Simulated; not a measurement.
**interstitial Li in Ru: molecular dynamics**

The plan is to see whether the interstitial stays in its void or moves on. The start is relaxed first. Runs: 220 steps of 1 fs under a Langevin thermostat at 600 K; 300 steps of 1 fs under a Nosé-Hoover thermostat at 840 K. The host cell (hcp) has 12 atoms; the extra atom is the last.

Method: DFT r2SCAN+D3(BJ), plane waves, PAW, scalar-relativistic, no spin polarisation.

## (1) Starting point

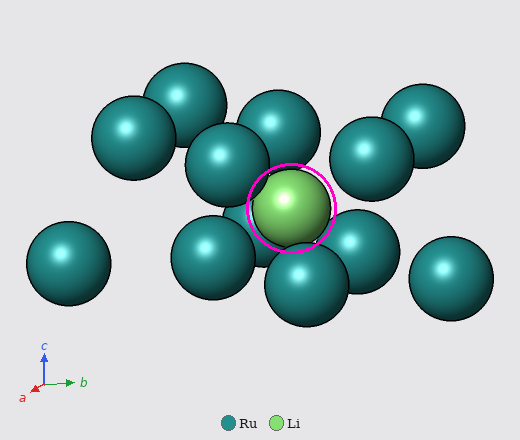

The starting structure, seen slightly off an axis (ruthenium teal, lithium green). Each atom of the cell is drawn once, at one copy chosen for all pictures, so bonds across the cell's faces may be missing. Ringed: Li13.

Coordinates:

```
Ru Li
1.0
     5.40000    0.00000    0.00000
    -4.05000    7.01481    0.00000
     0.00000    0.00000    4.27680
Ru Li
12 1
Direct
  0.00000 0.00000 0.00000
  0.16667 0.22222 0.50000
  0.00000 0.33333 0.00000
  0.16667 0.55556 0.50000
  0.00000 0.66667 0.00000
  0.16667 0.88889 0.50000
  0.50000 0.00000 0.00000
  0.66667 0.22222 0.50000
  0.50000 0.33333 0.00000
  0.66667 0.55556 0.50000
  0.50000 0.66667 0.00000
  0.66667 0.88889 0.50000
  0.32282 0.10618 0.74793
```

## (2) Relaxing the start

Input file input.yaml:

```yaml
crystal:
  lattice:
    - [5.4, 0.0, 0.0]
    - [-4.05, 7.014806, 0.0]
    - [0.0, 0.0, 4.2768]
  atoms:
    - { symbol: Ru, position: [0.0, 0.0, 0.0] }
    - { symbol: Ru, position: [0.1666667, 0.2222222, 0.5] }
    - { symbol: Ru, position: [0.0, 0.3333333, 0.0] }
    - { symbol: Ru, position: [0.1666667, 0.5555556, 0.5] }
    - { symbol: Ru, position: [0.0, 0.6666667, 0.0] }
    - { symbol: Ru, position: [0.1666667, 0.8888889, 0.5] }
    - { symbol: Ru, position: [0.5, 0.0, 0.0] }
    - { symbol: Ru, position: [0.6666667, 0.2222222, 0.5] }
    - { symbol: Ru, position: [0.5, 0.3333333, 0.0] }
    - { symbol: Ru, position: [0.6666667, 0.5555556, 0.5] }
    - { symbol: Ru, position: [0.5, 0.6666667, 0.0] }
    - { symbol: Ru, position: [0.6666667, 0.8888889, 0.5] }
    - { symbol: Li, position: [0.3228223, 0.1061772, 0.7479272] }
basis:
  ecutwfc: 500.0
kpoints:
  mp_grid: { grid: [2, 2, 3] }
hamiltonian:
  xc: r2scan
  dispersion: d3bj
scf:
  occupations: { method: fermi_dirac, width: 0.1 }
  lower_state_search: "off"
relax:
  f_tol: 0.08
  max_steps: 25
  adjacent_minimum: "off"
```

Started as:

```bash
$ dft run input.yaml --threads 4 --pin off --max-ram 10240MiB --backend cpu --events-out ev --progress --plain --runs-dir out
```

What it wrote, shortened:

```text
Warning: the engine holds no damping parameters fitted to this dispersion correction and functional, so the run takes those fitted to r2scan beside the three-body term, which d3bj leaves out (hamiltonian.dispersion, under Limitations)
Warning: RAYON_NUM_THREADS=4 ignored (pool sized by the plan → 4); use --threads N
[...]
Pseudopotentials: kind: paw
Pseudopotential: Ru, paw, valence charge 16, recommended cutoff 500 eV (meta_gga), Ru.paw
Pseudopotential: Li, paw, valence charge 3, recommended cutoff 500 eV (meta_gga), Li.paw
Functional definition: r2SCAN
[...]
Crystal: 13 atoms, lattice volume = 162.005 Å³
Basis set: ecut = 500 eV, 4121 PW (Γ), exchange–correlation on 160×240×128 points (64 copies of the dense FFT grid, shifted against one another)
Bands: 117, of which v1, the nominal top of the filled ones, is band 98 counted from 1 (97 counted from 0)
Symmetry: 1 space group operations
Space group: P1 (ITA 1), of the structure as read, at distance tolerance 5.5e-5 Å
k-points: 8 of 12 (time reversal used)
[...]
SCF iter   1: F=-70887.440193 eV  HF=-70890.681998 eV  |F-HF|=3.24e0  |Δ(HF+E_count)|=         —  Δρ=2.93e-2  dr2=3.79e0  dr2_τ=2.23e-1  ethr=1.77e-3  ⟨swp⟩=5.1  Hψ=3187  notcnv=0  defer=2
[...]
relax step   1: F+E_penalty+E_count = -70890.79302148 eV  Δ(F+E_penalty+E_count) = +0.000e0 eV  max|allowed force component| = 4.398e0 eV/Å  Δτ_max = 0.0000 Å  (9 SCF iters, dr2 threshold 1.00e-4 eV, accepted)
[...]
relax step   2: F+E_penalty+E_count = -70892.58524056 eV  Δ(F+E_penalty+E_count) = -1.792e0 eV  max|allowed force component| = 1.531e0 eV/Å  Δτ_max = 0.1046 Å  (9 SCF iters, dr2 threshold 1.00e-4 eV, accepted)
[...]
SCF iter   9: F=-70893.020621 eV  HF=-70893.020625 eV  |F-HF|=3.11e-6  |Δ(HF+E_count)|=   2.78e-7  Δρ=4.08e-5  dr2=4.74e-6  dr2_τ=3.32e-7  ethr=1.87e-8  ⟨swp⟩=3.0  Hψ=2537  notcnv=0
[...]
```

## (3) The log goes on: start relaxed

The log, continued, shortened:

```text
relax step   3: F+E_penalty+E_count = -70893.02062149 eV  Δ(F+E_penalty+E_count) = -4.354e-1 eV  max|allowed force component| = 4.562e-1 eV/Å  Δτ_max = 0.0848 Å  (9 SCF iters, dr2 threshold 1.00e-4 eV, accepted)
[...]
relax step   4: F+E_penalty+E_count = -70892.98555557 eV  Δ(F+E_penalty+E_count) = +3.507e-2 eV  max|allowed force component| = 5.052e-1 eV/Å  Δτ_max = 0.0596 Å  (8 SCF iters, dr2 threshold 1.85e-5 eV, rejected (line search))
[...]
    - { symbol: Ru, position: [0.5147557985977533, 0.3515065779901845, 0.026738283535950282] }
    - { symbol: Ru, position: [0.6674314444538201, 0.5562858367056835, 0.512537517788091] }
    - { symbol: Ru, position: [0.498536534152221, 0.6650198463646653, -0.009889493145404235] }
    - { symbol: Ru, position: [0.6610845861662603, 0.8841427797779069, 0.5169105413232303] }
    - { symbol: Li, position: [0.3270320786154901, 0.10815389718573488, 0.7486363970240842] }
```

It took 33 s on 4 threads of Intel Xeon Platinum 8488C (Sapphire Rapids), shared host; peak memory 1.1 GiB.

Relaxation path:

```csv
step,energy from step 1 (eV/cell),largest force component (eV/Å)
1,0.0000,4.3978
2,-1.7922,1.5311
3,-2.2276,0.4562
4x,-2.1925,0.5052
5,-2.2599,0.0775
```

Step 1 is the start. 1 step was tried and not accepted (4; marked x where the table lists them).

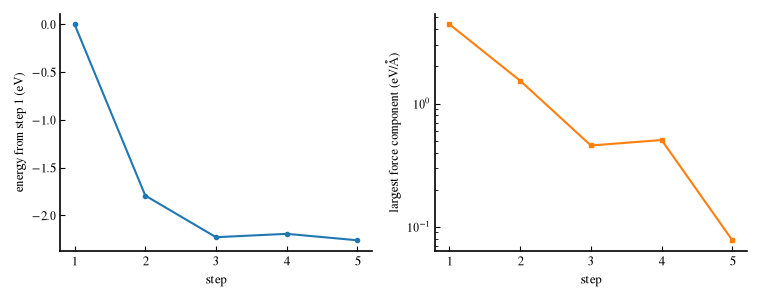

Energy and largest force along the relaxation.

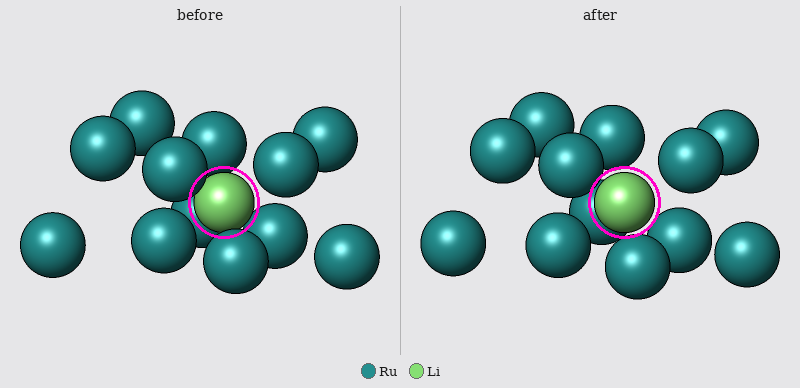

Before and after, at one scale. Each atom of the cell is drawn once, at one copy chosen for all pictures, so bonds across the cell's faces may be missing.

The atom that moved most is Ru6, by 0.19 Å.

## (4) Run 1

220 steps of 1 fs under a Langevin thermostat at 600 K, from the relaxed start.

Input file input.yaml:

```yaml
crystal:
  lattice:
    - [5.4, 0.0, 0.0]
    - [-4.05, 7.014806, 0.0]
    - [0.0, 0.0, 4.2768]
  atoms:
    - { symbol: Ru, position: [-0.02861132, -0.0122974, 0.02925126] }
    - { symbol: Ru, position: [0.15566508, 0.23261032, 0.47135007] }
    - { symbol: Ru, position: [0.0047659, 0.3377892, -0.0161088] }
    - { symbol: Ru, position: [0.16720628, 0.55677232, 0.50936811] }
    - { symbol: Ru, position: [-0.0016967, 0.665781, -0.01383398] }
    - { symbol: Ru, position: [0.15180149, 0.86853204, 0.47040169] }
    - { symbol: Ru, position: [0.51184815, -0.00858575, 0.02728089] }
    - { symbol: Ru, position: [0.69300318, 0.23379993, 0.47528471] }
    - { symbol: Ru, position: [0.5147558, 0.35150658, 0.02673828] }
    - { symbol: Ru, position: [0.66743144, 0.55628584, 0.51253752] }
    - { symbol: Ru, position: [0.49853653, 0.66501985, -0.00988949] }
    - { symbol: Ru, position: [0.66108459, 0.88414278, 0.51691054] }
    - { symbol: Li, position: [0.32703208, 0.1081539, 0.7486364] }
basis:
  ecutwfc: 500.0
kpoints:
  mp_grid: { grid: [2, 2, 3] }
hamiltonian:
  xc: r2scan
  dispersion: d3bj
scf:
  occupations: { method: fermi_dirac, width: 0.1 }
  lower_state_search: "off"
md:
  timestep: 1
  n_steps: 220
  ensemble: nvt_langevin
  temperature: 600.0
  initial_velocities: maxwell_boltzmann
  seed: 684875
  friction: 0.05
```

Started as:

```bash
$ dft run input.yaml --threads 4 --pin off --max-ram 10240MiB --backend cpu --events-out ev --progress --plain --runs-dir out
```

What it wrote, shortened:

```text
Warning: md: disabling space-group detection — thermal motion breaks the input geometry's symmetry, so no spatial operation reduces the k-mesh or symmetrises the density; time reversal is kept, so that k and −k are solved as one point where they differ and the mesh holds both, and exact [...]
Warning: the engine holds no damping parameters fitted to this dispersion correction and functional, so the run takes those fitted to r2scan beside the three-body term, which d3bj leaves out (hamiltonian.dispersion, under Limitations)
Warning: RAYON_NUM_THREADS=4 ignored (pool sized by the plan → 4); use --threads N
[...]
[... 1 set-up line as earlier in the session ...]
[...]
md step     0: t =     0.00 fs  T =   553.8 K  F+E_penalty+E_count = -70893.05294238 eV  E_kin = 0.930672 eV  (13 SCF iters)
[...]
md step     9: t =     9.00 fs  T =   362.6 K  F+E_penalty+E_count = -70892.90113309 eV  E_kin = 0.609325 eV  (8 SCF iters, 5 dispersion substeps)
[...]
md step    18: t =    18.00 fs  T =   626.0 K  F+E_penalty+E_count = -70892.77300561 eV  E_kin = 1.051929 eV  (7 SCF iters, 5 dispersion substeps)
[...]
md step    27: t =    27.00 fs  T =   392.5 K  F+E_penalty+E_count = -70892.57595646 eV  E_kin = 0.659616 eV  (8 SCF iters, 5 dispersion substeps)
[...]
md step    35: t =    35.00 fs  T =   623.0 K  F+E_penalty+E_count = -70892.47650994 eV  E_kin = 1.046890 eV  (9 SCF iters, 5 dispersion substeps)
md step    36: t =    36.00 fs  T =   577.4 K  F+E_penalty+E_count = -70892.47360757 eV  E_kin = 0.970170 eV  (9 SCF iters, 5 dispersion substeps)
```

## (5) The log goes on: dynamics from the start

The log, continued, shortened:

```text
md step    37: t =    37.00 fs  T =   550.8 K  F+E_penalty+E_count = -70892.47176030 eV  E_kin = 0.925609 eV  (8 SCF iters, 5 dispersion substeps)
[...]
md step    58: t =    58.00 fs  T =   573.6 K  F+E_penalty+E_count = -70892.22127683 eV  E_kin = 0.963939 eV  (9 SCF iters, 5 dispersion substeps)
[...]
  atom   3  Ru     0.40474145     0.17081610     0.68904272
  atom   4  Ru    -0.64202551    -0.54506929    -0.31598970
  atom   5  Ru     0.97017232     0.13949600     0.06475859
  atom   6  Ru     1.32288573     0.11340186     1.26069873
  atom   7  Ru    -1.86474887     0.72044931    -0.16995171
  atom   8  Ru     0.90891522     0.86136885    -0.80209936
[...]
--- MD trajectory: 220 steps, t = 0.0 → 220.0 fs ---
  final state: T = 566.7 K   F+E_penalty+E_count = -70892.56579330 eV   E_kin = 0.952190 eV
```

Run time: 21 min. Hardware: 4 threads of Intel Xeon Platinum 8488C (Sapphire Rapids), shared host; peak memory 1.2 GiB.

## (6) Frames and traces

One step in 16; energies are changes from step 0; msd is the mean square displacement from the start, the centre of mass held:

```csv
time (fs),T (K),potential energy change (meV/atom),msd Li (Å²),msd Ru (Å²)
0.0,554,0.0,0.000,0.000
16.0,537,18.2,0.008,0.002
32.0,498,42.4,0.016,0.005
48.0,591,53.8,0.013,0.008
64.0,656,74.1,0.019,0.009
80.0,678,77.6,0.020,0.009
96.0,593,73.3,0.021,0.009
112.0,698,53.7,0.019,0.007
128.0,648,73.1,0.026,0.008
144.0,602,56.0,0.019,0.008
160.0,774,47.3,0.016,0.009
176.0,516,51.0,0.034,0.008
192.0,279,46.6,0.006,0.007
208.0,646,37.5,0.022,0.005
220.0,567,37.5,0.006,0.005
```

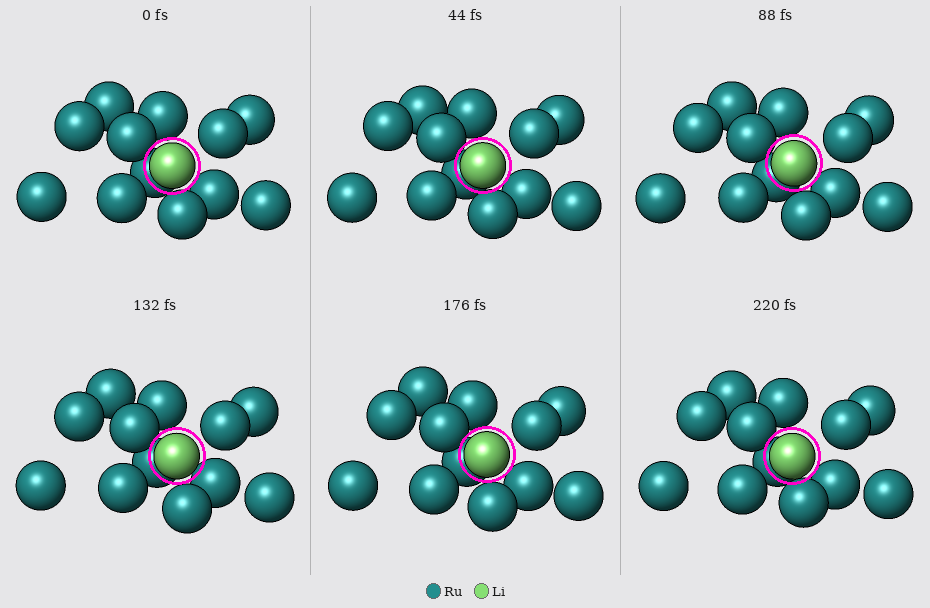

The system at six times, viewed slightly off an axis. Each atom of the cell is drawn once, at one copy chosen for all pictures, so bonds across the cell's faces may be missing. Atoms are followed across the cell's faces.

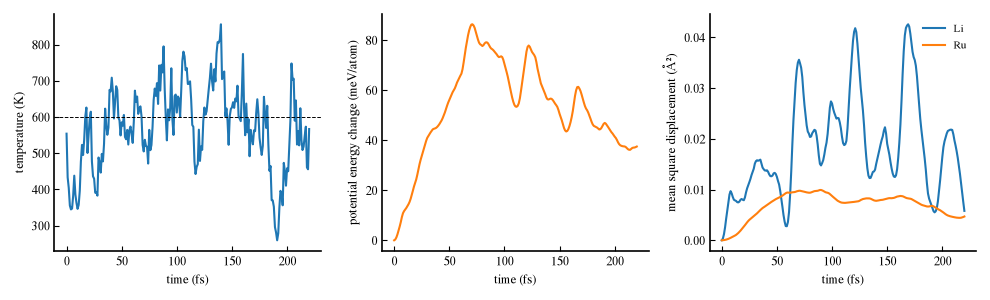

Time series of the run, each on its own scale. The dashed line is the set temperature.

## (7) Positions and forces

Positions (Å) and forces (eV/Å):

```xyz
13
Lattice="5.400 0.000 0.000 -4.050 7.015 0.000 0.000 0.000 4.277" Properties=species:S:1:pos:R:3:forces:R:3 pbc="T T T" time_fs=28.0 T=383 dE=0.4978
Ru   -0.049   -0.101    0.197   -0.727    0.323   -0.864
Ru   -0.066    1.711    2.018   -2.024   -1.009    0.223
Ru   -1.371    2.397   -0.031   -0.159   -0.528   -0.416
Ru   -1.363    3.909    2.145   -0.268    0.038    0.253
Ru   -2.724    4.643   -0.072    0.109    0.388    0.562
Ru   -2.694    6.098    2.104   -0.027    0.045   -0.735
Ru    2.773   -0.080    0.080    0.059    0.527    0.297
Ru    2.732    1.655    2.055    1.699   -0.320   -0.498
Ru    1.282    2.427    0.150    0.968    1.776   -0.465
Ru    1.367    3.885    2.177   -0.399    0.691    0.191
Ru   -0.036    4.698   -0.124    0.412   -0.595    0.931
Ru   -0.045    6.236    2.186    0.468    0.123    0.280
Li    1.289    0.879    3.205   -0.113   -1.460    0.242
13
Lattice="5.400 0.000 0.000 -4.050 7.015 0.000 0.000 0.000 4.277" Properties=species:S:1:pos:R:3:forces:R:3 pbc="T T T" time_fs=55.0 T=564 dE=0.7893
Ru   -0.025   -0.077    0.243   -1.836   -0.191   -1.525
Ru   -0.191    1.690    2.019    1.315   -0.707    0.150
Ru   -1.358    2.321   -0.087   -0.861    0.603   -0.157
Ru   -1.377    3.908    2.140   -0.372   -0.385   -0.123
Ru   -2.731    4.618   -0.068    0.103    0.866    0.314
Ru   -2.678    6.091    2.064   -0.218   -0.927   -0.667
Ru    2.731   -0.113    0.073    1.065    0.926    0.317
Ru    2.707    1.607    2.004   -0.075    0.475   -0.056
Ru    1.246    2.508    0.038    0.534   -0.616    0.752
Ru    1.360    3.960    2.197   -0.775   -0.644   -1.122
Ru   -0.058    4.753   -0.176    0.725   -1.535    1.706
Ru   -0.091    6.212    2.122    0.978    0.659    0.812
Li    1.275    0.693    3.215   -0.583    1.478   -0.401
13
Lattice="5.400 0.000 0.000 -4.050 7.015 0.000 0.000 0.000 4.277" Properties=species:S:1:pos:R:3:forces:R:3 pbc="T T T" time_fs=82.0 T=693 dE=1.0230
Ru   -0.064   -0.059    0.257   -1.502   -0.243   -3.105
Ru   -0.196    1.644    2.046    1.120   -0.110   -0.425
Ru   -1.375    2.324   -0.099   -0.373    0.516    0.060
Ru   -1.419    3.854    2.101    0.108    1.073    0.354
Ru   -2.768    4.617   -0.112    0.565    1.523    0.269
Ru   -2.762    6.104    2.005    0.526    0.043    1.292
Ru    2.741   -0.099    0.079   -0.008    1.063   -0.662
Ru    2.699    1.698    1.992   -0.472   -1.215   -0.306
Ru    1.282    2.574   -0.028   -0.551   -0.843    1.774
Ru    1.310    3.949    2.156   -0.938   -0.074   -0.686
Ru   -0.091    4.730   -0.081    0.591   -0.962   -0.287
Ru   -0.149    6.197    2.045    0.929    0.146    2.750
Li    1.274    0.848    3.286    0.006   -0.920   -1.028
13
Lattice="5.400 0.000 0.000 -4.050 7.015 0.000 0.000 0.000 4.277" Properties=species:S:1:pos:R:3:forces:R:3 pbc="T T T" time_fs=110.0 T=691 dE=0.6954
Ru   -0.123   -0.100    0.178   -0.243    0.476   -1.411
Ru   -0.096    1.644    2.051   -0.315   -0.116   -0.710
Ru   -1.434    2.389   -0.140    0.846   -0.696    0.769
Ru   -1.361    3.862    2.167   -0.194    1.674   -0.563
Ru   -2.793    4.614   -0.133    1.014    2.009    0.627
Ru   -2.721    6.146    2.029   -0.067   -0.677   -0.342
Ru    2.768   -0.020    0.071    0.735   -0.262    1.180
Ru    2.716    1.788    1.961   -0.059   -2.158    0.033
Ru    1.317    2.570    0.000   -1.087   -1.329    0.672
Ru    1.270    3.973    2.100   -0.111   -0.267    0.464
Ru   -0.104    4.679   -0.005    0.060    0.398   -0.610
Ru   -0.093    6.204    2.163    0.221    0.474    0.539
Li    1.375    0.773    3.265   -0.801    0.473   -0.648
13
Lattice="5.400 0.000 0.000 -4.050 7.015 0.000 0.000 0.000 4.277" Properties=species:S:1:pos:R:3:forces:R:3 pbc="T T T" time_fs=138.0 T=805 dE=0.7426
Ru   -0.101   -0.108    0.140   -0.513    0.697   -0.220
Ru   -0.165    1.679    2.036   -0.537    0.087   -1.402
Ru   -1.430    2.462   -0.149    0.301   -2.011    1.284
Ru   -1.310    3.896    2.237   -1.167    1.632   -1.706
Ru   -2.728    4.675   -0.063   -0.103    0.658    0.200
Ru   -2.652    6.158    2.047   -0.648   -1.634   -0.746
Ru    2.714    0.009    0.084    0.734    0.012   -0.231
Ru    2.720    1.735    1.892    0.173   -0.486    1.825
Ru    1.288    2.539    0.059   -0.315   -0.679   -0.532
Ru    1.272    3.993    2.116    0.660   -0.419    0.898
Ru   -0.110    4.677    0.042    0.464    1.145   -0.715
Ru   -0.072    6.262    2.211    0.216   -0.034    0.103
Li    1.234    0.781    3.083    0.735    1.031    1.240
13
Lattice="5.400 0.000 0.000 -4.050 7.015 0.000 0.000 0.000 4.277" Properties=species:S:1:pos:R:3:forces:R:3 pbc="T T T" time_fs=165.0 T=594 dE=0.7794
Ru   -0.109   -0.103    0.123   -1.304   -0.218    1.352
Ru   -0.216    1.721    1.937    1.208   -1.031    0.377
Ru   -1.375    2.406   -0.134   -0.833   -0.432    0.079
Ru   -1.380    3.923    2.224   -0.440    0.847   -0.463
Ru   -2.689    4.735   -0.003   -0.697   -0.781   -0.594
Ru   -2.674    6.167    2.008   -0.108   -0.046    1.158
Ru    2.775    0.004    0.118   -0.142   -0.385   -1.320
Ru    2.712    1.618    1.903   -0.691    1.143    2.215
Ru    1.264    2.552    0.061    0.825    0.408    0.224
Ru    1.298    3.954    2.158    0.314    0.160    0.495
Ru   -0.113    4.723    0.114    0.690   -0.045   -1.591
Ru   -0.014    6.276    2.249   -0.354   -0.358   -0.190
Li    1.116    0.815    3.289    1.531    0.737   -1.742
13
Lattice="5.400 0.000 0.000 -4.050 7.015 0.000 0.000 0.000 4.277" Properties=species:S:1:pos:R:3:forces:R:3 pbc="T T T" time_fs=192.0 T=279 dE=0.6056
Ru   -0.117   -0.099    0.168   -0.755    1.284   -0.470
Ru   -0.219    1.744    1.986    1.519   -1.173   -0.044
Ru   -1.380    2.378   -0.120   -0.743    0.179    0.027
Ru   -1.411    3.956    2.178   -0.561    0.233    0.147
Ru   -2.762    4.771   -0.045    0.175   -1.236   -0.625
Ru   -2.773    6.138    1.972    1.805   -0.064    0.884
Ru    2.821    0.017    0.114   -0.996   -0.462   -0.308
Ru    2.679    1.619    2.007    0.471    1.531    0.090
Ru    1.305    2.537    0.013    0.083   -0.409    0.719
Ru    1.304    3.974    2.139   -0.325   -0.399    0.405
Ru   -0.142    4.698    0.055    0.956    0.237   -1.268
Ru    0.026    6.255    2.229   -1.295   -0.100    0.221
Li    1.236    0.742    3.185   -0.334    0.379    0.221
13
Lattice="5.400 0.000 0.000 -4.050 7.015 0.000 0.000 0.000 4.277" Properties=species:S:1:pos:R:3:forces:R:3 pbc="T T T" time_fs=220.0 T=567 dE=0.4871
Ru   -0.156   -0.093    0.219    0.239    0.944   -1.779
Ru   -0.125    1.656    2.007   -0.666    0.780   -0.276
Ru   -1.426    2.356   -0.114    0.405    0.171    0.689
Ru   -1.394    3.958    2.201   -0.642   -0.545   -0.316
Ru   -2.826    4.700   -0.082    0.970    0.140    0.065
Ru   -2.784    6.084    1.946    1.323    0.113    1.261
Ru    2.821   -0.049    0.135   -1.865    0.720   -0.170
Ru    2.688    1.645    2.069    0.909    0.861   -0.802
Ru    1.313    2.554    0.074   -0.397   -1.596    0.252
Ru    1.238    3.946    2.208    0.273   -0.180   -0.517
Ru   -0.090    4.712   -0.028    0.163   -0.269    0.001
Ru   -0.021    6.283    2.254   -0.660   -0.800    0.209
Li    1.248    0.727    3.164   -0.053   -0.340    1.384
```

On run 1: Against a set 600 K the second half averages 573 K with a spread of 121 K (in equilibrium 13 atoms would scatter by about 136 K, over a far longer run). No atom gets farther than 0.22 Å from its start, with the drift of the whole removed, against a typical distance of 2.1 Å between sites at the start. The interstitial Li13 strays up to 0.21 Å from where this run began and ends 0.08 Å from it (the host's drift taken out), so it has kept its site.

[end of part 1 of 2]
